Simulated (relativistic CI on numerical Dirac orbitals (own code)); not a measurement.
**Relativistic CI calculation, with input and output: Mo⁵⁺**

Mo⁵⁺. Computed at this level: Dirac-Coulomb-Breit CI, KLI orbitals optimised for each configuration, model QED (radiative potential, 1s self-energy scaled to tabulated hydrogen-like ionisation energies), valence Slater integrals scaled by 0.8, multiplet model of core-to-valence dipole absorption in a parametric crystal field (relativistic CI on numerical Dirac orbitals, in-house).

**Input file**
```
atom Mo  Z=42  charge=5  electrons=37
nucleus A=98  rms_radius_fm=4.4091
hamiltonian dirac-coulomb  breit=on  qed=on  c_scale=1
orbitals kli  potential=per-configuration
slater_scale 0.8
correlation none
mixing on
configurations
  [Kr] 4d
  [Ne] 3s2 3p5 3d10 4s2 4p6 4d2
end
absorption M2,3 T=300 lorentz=3.0 gauss=0.4
crystal_field Oh 10Dq=19250
```

The program writes its results to a structured record and prints no log; tables and figures of this report are taken from that record.

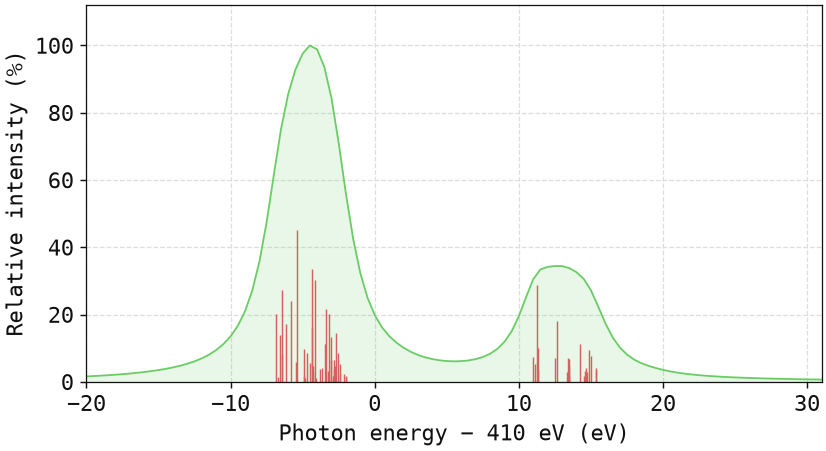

Figure 1. M₂,₃ X-ray absorption of Mo VI (Mo⁵⁺), [Kr] 4d, in a field of Oh symmetry with 10Dq = 19,250 cm⁻¹. Sticks are the strongest transitions, on a scale of their own. Multiplet model: relativistic Dirac–Coulomb–Breit theory, one configuration a step, Slater integrals scaled by 0.8, 300 K, Voigt broadening (Lorentzian 3 eV, Gaussian 0.4 eV full widths), computed with a radial Dirac CI code. The main maxima lie at 405.6 eV (100) and 422.7 eV (34), heights in % of the largest; the centroid is at 410.1 eV. The lower edge holds 0.73 of the intensity (branching ratio, edges parted at 416 eV), and the core spin-orbit splitting of the orbitals is 17.9 eV. The ground state has S = 0.50.

**Key numbers**

```tsv
quantity	value
outcome	converged
hardware	1 CPU thread, shared host
```

**Notes**

To bear in mind: free-ion energies, so absolute edge positions are off by a few eV from solids.
